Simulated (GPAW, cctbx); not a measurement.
# How the cutoff changes the density of AlN

AlN, cubic, space group Fm3̄m (No. 225); a = 4.079 Å. Three structure factors of the conventional cell, by PBE in GPAW, with cutoffs from 300 eV to 750 eV on an 8 × 8 × 8 mesh. The cell and the atoms were relaxed with PBE first.

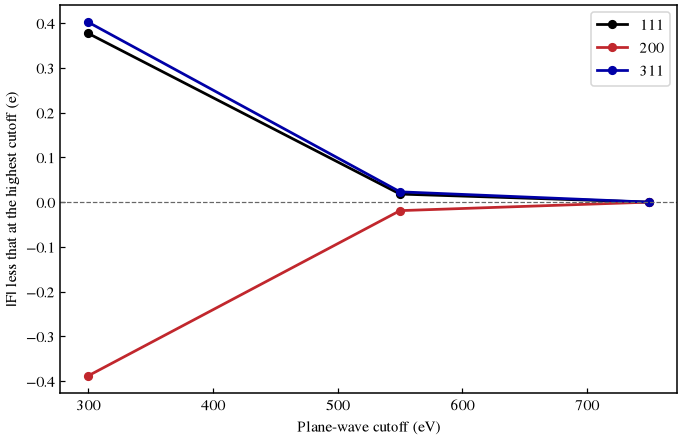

At 300 eV the worst of the three is off by 0.402 e from the last run. From 550 eV on, all three stay within 0.05 e of it. Bonding changes these structure factors by 1.53, 0.92 and 0.28 e.

Values given without a source come from calculations.

Wall times of the underlying runs (AlN), on shared hosts:

| program | run | level | atoms | k-mesh | cutoff | hardware | runs | wall time |
| --- | --- | --- | --- | --- | --- | --- | --- | --- |
| GPAW | SCF and density | PBE | 2 | 8×8×8 | 550 eV | 4 MPI ranks of Arm Neoverse V1 | 1 | 4.2 s |
| cctbx | structure factors | – | – | – | – | 1 thread of Arm Neoverse V1 | 3 | 0.27 to 0.28 s each |
| GPAW | SCF and density | PBE | 2 | 8×8×8 | 300 eV | 4 MPI ranks of Arm Neoverse V1 | 1 | 3.9 s |
| GPAW | SCF and density | PBE | 2 | 8×8×8 | 750 eV | 4 MPI ranks of Arm Neoverse V1 | 1 | 4.9 s |

Each time is that of one step. Some steps read the files of earlier runs, which need not all be listed here.
